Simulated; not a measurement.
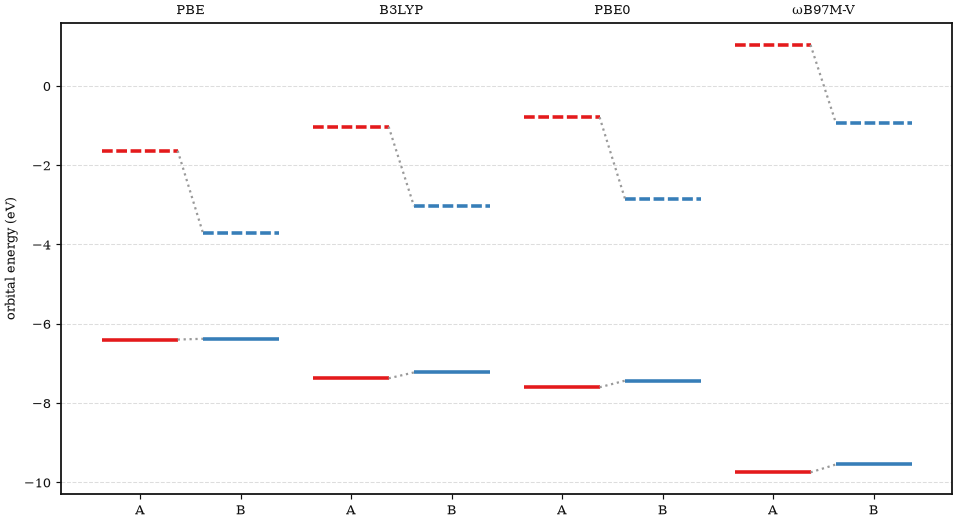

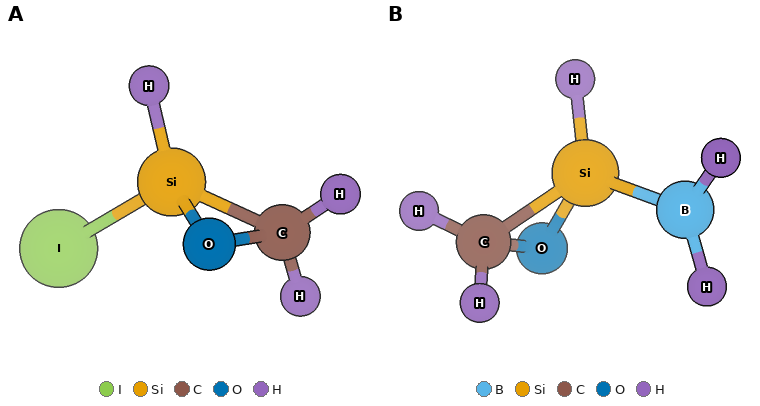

One change: A, CH₃IOSi (SMILES I[Si@@H]1CO1), becomes B, CH₅BOSi (SMILES B[Si@@H]1CO1). I on Si is replaced by BH₂. HOMO (solid) and LUMO (dashed) computed in def2-TZVPP at PBE0-D4/def2-TZVP geometries, both minima by their frequencies, gas phase. Empty levels above zero depend strongly on the basis.

Q: What does the change do to HOMO and LUMO?

A: PBE: the HOMO rises by 0.02 eV, the LUMO falls by 2.08 eV, and the separation goes from 4.76 to 2.67 eV. B3LYP: the HOMO rises by 0.15 eV, the LUMO falls by 2.00 eV, and the separation goes from 6.35 to 4.20 eV. PBE0: the HOMO rises by 0.17 eV, the LUMO falls by 2.05 eV, and the separation goes from 6.81 to 4.60 eV. ωB97M-V: the HOMO rises by 0.20 eV, the LUMO falls by 1.97 eV, and the separation goes from 10.78 to 8.62 eV.

Q: Do the functionals agree on the effect?

A: They agree on the direction for both levels; the HOMO shift lies between 0.02 and 0.20 eV and the LUMO shift between −2.08 and −1.97 eV, while the separations themselves differ by up to 6.0 eV between functionals.

Caveats: core potentials past krypton; spin-orbit coupling is left out, and with I it can shift these values.
